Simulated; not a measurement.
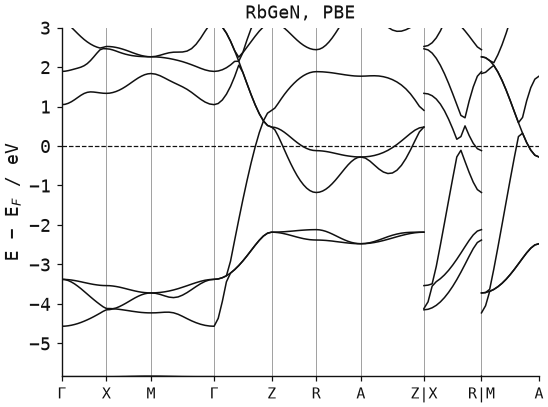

Band structure. Energies are counted from the Fermi level.

Which Bravais lattice do the labels of the path belong to?

Answer. A primitive tetragonal lattice: the path Γ–X–M–Γ–Z–R–A–Z|X–R|M–A runs through the special points of its Brillouin zone.

The input:

```
crystal:
  lattice:
    - [4.900321696, 0.0, 0.0]
    - [0.0, 4.900321696, 0.0]
    - [0.0, 0.0, 3.7997243094]
  atoms:
    - { symbol: Rb, position: [0.5, 0.5, 0.5] }
    - { symbol: Ge, position: [0.0, 0.0, 0.5] }
    - { symbol: "N", position: [0.0, 0.0, 0.0] }
basis:
  ecutwfc: 420
kpoints:
  mp_grid: { grid: [10, 10, 12] }
  band_path:
    path:
      - [[0.0, 0.0, 0.0], [0.0, 0.5, 0.0], [0.5, 0.5, 0.0], [0.0, 0.0, 0.0], [0.0, 0.0, 0.5], [0.0, 0.5, 0.5], [0.5, 0.5, 0.5], [0.0, 0.0, 0.5]]
      - [[0.0, 0.5, 0.0], [0.0, 0.5, 0.5]]
      - [[0.5, 0.5, 0.0], [0.5, 0.5, 0.5]]
    npoints: 14
hamiltonian:
  xc: pbe
scf:
  occupations: { method: gaussian, width: 0.1 }
  n_extra_bands: 7
output:
  forces: true
  stress: true
  eigenvalues: true
  populations: true
  dos: { projected: true, de: 0.02, nscf_kmesh: { grid: [12, 12, 15] } }
  bader: true
  write_density: true
  write_potential: true
  elf: true
  volumetric_format: npy
```

Command:
```bash
dft run input.yaml --threads 1 --pin off --max-ram 2048MiB --backend cpu --events-out ev --progress --plain --runs-dir out
```

Is there a gap at the Fermi level?

Answer. A metal: 2 bands cross the Fermi level along this path.

Which levels at M lie nearest to the Fermi level?

Answer. At M the nearest levels lie 3.72 eV below and 1.84 eV above the Fermi level.

By band count a gap could open at this filling. What closes it?

Answer. The last band that the electron count would fill rises to 0.63 eV above the Fermi level between Γ and Z, leaving holes there, and the next band dips to 0.28 eV below it at A, holding electrons: an overlap of 0.91 eV.

The structure is an invented one, so it need not be a known or stable phase.

The PBE single point behind this (3 atoms in its input) took 59 s of wall time on one thread of Arm Neoverse V2, with a peak memory of 0.55 GiB. The host was shared, and the program was a development build.
